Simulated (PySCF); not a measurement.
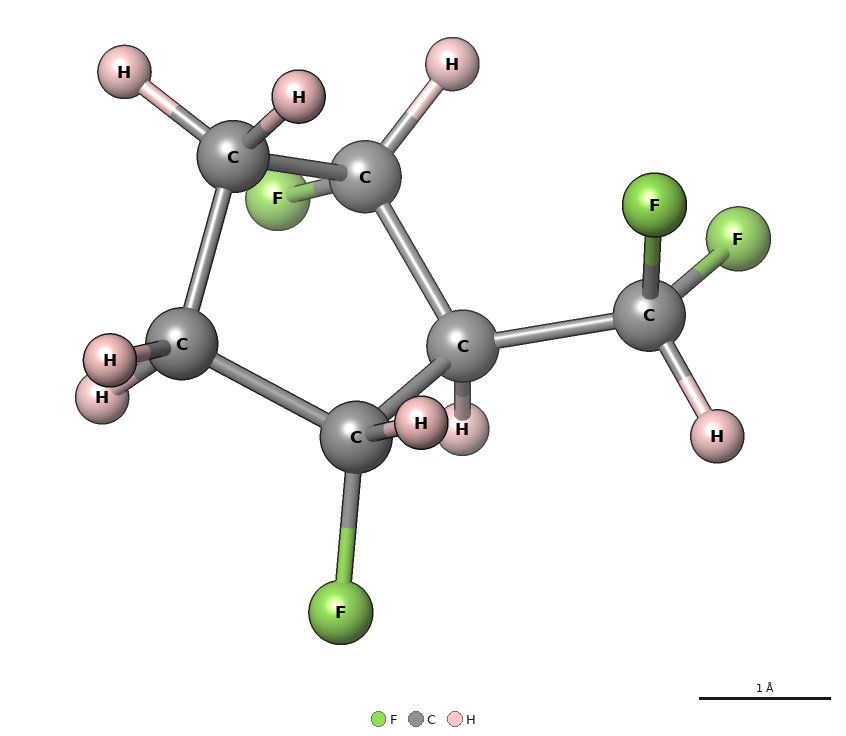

Distant atoms are faded towards the background colour. The computed structure is the end point of a PBE0-D3(BJ)/def2-SVP optimisation. No frequency run is at hand to confirm it as a minimum. Masses are those of the most abundant isotopes; constants are for the rigid equilibrium geometry.

Question: Classify the rotor and give the rotational constants (GHz).

Answer: An asymmetric top (C1): A = 1.57, B = 1.12, C = 0.894 GHz. Ray's parameter κ is −0.32, nearer the prolate limit.

Time and hardware: the PBE0-D3(BJ)/def2-SVP geometry optimisation behind this (18 atoms in its input) needed 2.3 min (wall time) on one thread of Intel Xeon 6975P-C, with a peak memory of 0.86 GiB. The host was shared with other jobs.
